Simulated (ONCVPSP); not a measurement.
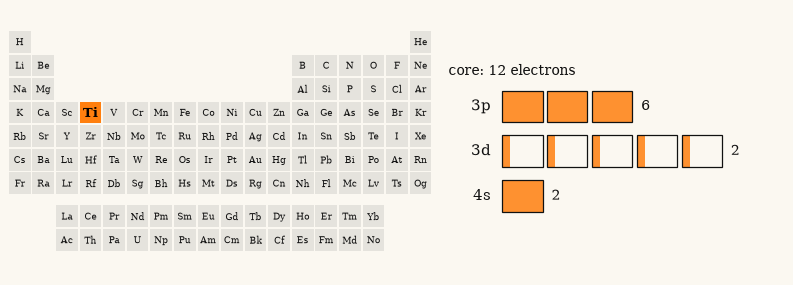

*Left, the place of titanium in the periodic table; right, the valence shells of the reference configuration: a box for each of the 2l + 1 orbitals, shaded by the share of the shell that is filled, with the electron count at the right.*

Ti: pseudopotential generation

Titanium (Ti, Z = 22), core [Ne] 3s2, reference valence 3p6 3d2 4s2, valence charge 10. Level asked for: ONCV potential, PBE, non-relativistic, made with ONCVPSP 4.0.1.

### The input
```
# ATOM AND REFERENCE CONFIGURATION
# atsym  z   nc   nv     iexc    psfile
  Ti 22.00    4    3        4      upf
#
#   n    l    f
    1    0    2.00
    2    0    2.00
    2    1    6.00
    3    0    2.00
    3    1    6.00
    3    2    2.00
    4    0    2.00
#
# PSEUDOPOTENTIAL AND OPTIMIZATION
# lmax
    3
#
#   l,   rc,      ep,       ncon, nbas, qcut
    0    2.20    0.00    4    7    2.80
    1    1.50    0.00    3    6    9.00
    2    2.20    0.00    4    9    6.00
    3    2.10    0.12    4    8    5.10
#
# LOCAL POTENTIAL
# lloc, lpopt,  rc(5),   dvloc0
    4    5    1.20    6.00
#
# VANDERBILT-KLEINMAN-BYLANDER PROJECTORs
# l, nproj, debl
    0    2    3.40
    1    2    0.60
    2    2    3.00
    3    2    0.70
#
# MODEL CORE CHARGE
# icmod, fcfact, rcfact
    0    0.00    0.00
#
# LOG DERIVATIVE ANALYSIS
# epsh1, epsh2, depsh
   -3.00    5.00    0.02
#
# OUTPUT GRID
# rlmax, drl
    6.00    0.01
#
# TEST CONFIGURATIONS
# ncnf
    4
# nvcnf
#   n    l    f
    3
    3    1    6.00
    3    2    2.00
    4    0    1.00
#
    3
    3    1    6.00
    3    2    2.00
    4    0    0.00
#
    3
    3    1    6.00
    3    2    1.00
    4    0    0.00
#
    3
    3    1    6.00
    3    2    2.50
    4    0    1.50
#
```

The log's header says scalar-relativistic, as this program prints it for non-relativistic runs too.

Hardware: 1 CPU thread, shared host.

Launched with:
```bash
oncvpspnr.x < Ti.dat > Ti.out
```

### The program's output (extracts)
```
ONCVPSP  (Optimized Norm-Conservinng Vanderbilt PSeudopotential)
scalar-relativistic version 4.0.1

#   n    l    f        energy (Ha)
    1    0    2.00    -1.7774111E+02
    2    0    2.00    -1.9510440E+01
    2    1    6.00    -1.6295892E+01
    3    0    2.00    -2.2712937E+00
    3    1    6.00    -1.4253077E+00
    3    2    2.00    -1.6227609E-01
    4    0    2.00    -1.6255489E-01

Reference configufation results
  iterations    22
  all-electron total energy (Ha)   -8.49080889D+02

Begin loop to  construct optimized pseudo wave functions
and semi-local pseudopoentials for all angular momenta

   Wellstate for l =  0  n =  6
     eigenvalue =   3.2374
     asymptotic potential =   3.7374
     half-point radius =  3.5803

Calculating optimized projector #   1

 for l=   0

    Fraction of norm inside rc  0.134873
    Optimizing pswf for qcut=   2.80 a_B^-1,  ecut=   3.93 Ha

optimize: ERROR ps0norm > uunorm, code will stop
```

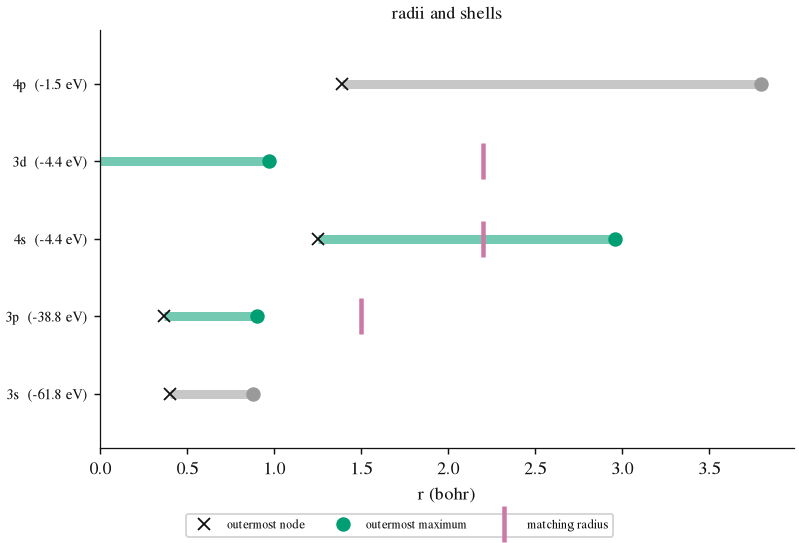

*Outer shells of the all-electron reference atom: each bar runs from the outermost node (or the nucleus) to the outermost maximum of u(r); the tick is the radius chosen for the pseudo-wave. Shells without a tick have no pseudo-wave of their own. Levels, nodes and maxima are from ld1.x, non-relativistic.*

- Radii against the shells: 3p: 1.50 bohr, outside the maximum; 4s: 2.20 bohr, between node and maximum; 3d: 2.20 bohr, outside the maximum.

### Outcome

- outcome: ended with an error

### What went wrong

The generator stopped with the message “optimize: ERROR ps0norm > uunorm, code will stop”. In words: the continuity conditions at rc already need more norm inside rc than the all-electron wave has, so norm conservation cannot be met. It was at work on the s channel when it stopped.

Cost: the ONCVPSP run behind this lasted 0.25 s of wall time on one thread (processor not recorded).
